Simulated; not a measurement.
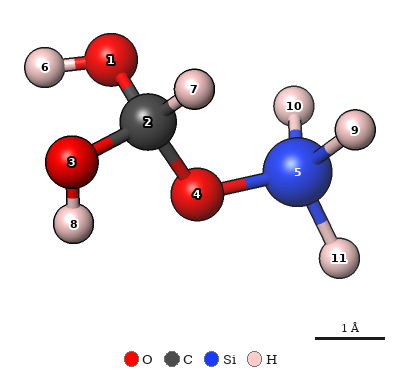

This is the input geometry for a relaxation of CH$_{6}$O$_{3}$Si (coarse preliminary run). Style: ball-and-stick. Shown at a tilt.

The start comes from a force field.

Theory: RKS PBE-D4/def2-SVP.

Input
```yaml
crystal:
  periodic: [false, false, false]
  atoms:
    - {symbol: O, position_ang: [-1.640800, 0.502100, 0.139600]}
    - {symbol: C, position_ang: [-0.633100, -0.219000, 0.637100]}
    - {symbol: O, position_ang: [-1.235800, -1.424100, 1.058800]}
    - {symbol: O, position_ang: [0.372500, -0.542700, -0.362900]}
    - {symbol: Si, position_ang: [1.408000, 0.598700, -0.809700]}
    - {symbol: H, position_ang: [-2.425700, -0.070500, 0.140700]}
    - {symbol: H, position_ang: [-0.154000, 0.284900, 1.509500]}
    - {symbol: H, position_ang: [-0.866400, -2.029900, 0.379200]}
    - {symbol: H, position_ang: [2.025900, 1.188000, 0.475200]}
    - {symbol: H, position_ang: [0.757700, 1.680800, -1.555200]}
    - {symbol: H, position_ang: [2.457000, -0.025400, -1.591700]}
basis:
  gaussian: {orbitals: def2-SVP}
hamiltonian: {xc: pbe, dispersion: d4}
relax: {f_tol: 0.03, max_steps: 200}
```

Command:
```bash
dft run in.yaml --threads 4 --pin off --events-out ev --progress --plain --max-ram 10444MiB
```

> Predict the outcome.

After 11 accepted moves (13 points after the start) the energy has fallen by 11.6 kcal/mol. Largest force component: 2.6 eV/Å at the start, 0.0073 eV/Å at the end. The line search rejected the trial steps at points 7, 12 of the run, counted from 0. The atom that moves furthest after the best rigid fit is H6 (0.84 Å). Largest moves by element: H 0.84 Å, O 0.56 Å, C 0.26 Å, Si 0.13 Å. Among the contacts that change: O4–Si5 1.605 → 1.700 Å, O1–C2 1.335 → 1.391 Å, Si5–H11 1.450 → 1.499 Å, Si5–H9 1.543 → 1.503 Å. Among the angles between lasting bonds that change: C2–O3–H8 99.2° → 105.6°, O1–C2–H7 111.8° → 105.9°, O1–C2–O3 104.5° → 109.5°. Among other motions, groups turn about C2–O4 by about 40°, O1–C2 by about 35°, C2–O3 by about 30°.

Step by step:

| step | E − E(0), kcal/mol | largest force component, eV/Å | note |
| --- | --- | --- | --- |
| 0 | 0.00 | 2.5766 |  |
| 1 | -7.12 | 1.3530 |  |
| 2 | -9.45 | 0.8903 |  |
| 3 | -9.89 | 0.7060 |  |
| 4 | -10.84 | 0.3262 |  |
| 5 | -11.20 | 0.2928 |  |
| 6 | -11.25 | 0.4620 |  |
| 7 | -11.23 | 0.2763 | rejected |
| 8 | -11.57 | 0.0466 |  |
| 9 | -11.61 | 0.0691 |  |
| 10 | -11.62 | 0.0882 |  |
| 11 | -11.64 | 0.0636 |  |
| 12 | -11.64 | 0.0617 | rejected |
| 13 | -11.64 | 0.0073 |  |

The structure at the end:

```xyz
11

O    -1.3082    0.7557    0.5124
C    -0.5986   -0.4031    0.8119
O    -1.4519   -1.5018    0.7405
O     0.4738   -0.6356   -0.0844
Si    1.2903    0.6633   -0.8171
H    -1.9206    0.5064   -0.2117
H    -0.1855   -0.2517    1.8397
H    -0.9180   -2.2255    0.3605
H     1.7176    1.6810    0.2035
H     0.4747    1.3307   -1.8893
H     2.4917    0.0234   -1.4453
```

The end point in the same view:

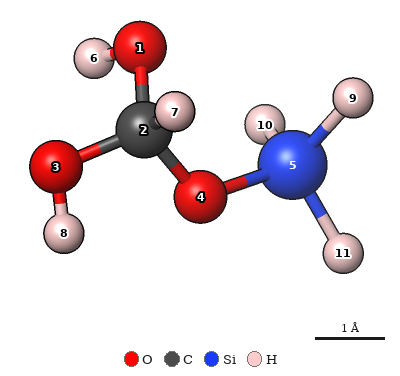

The run behind this (11 atoms in its input) took 16 s on 4 threads of Arm Neoverse V1. The host was shared, so the time is rough. The program was a development build.
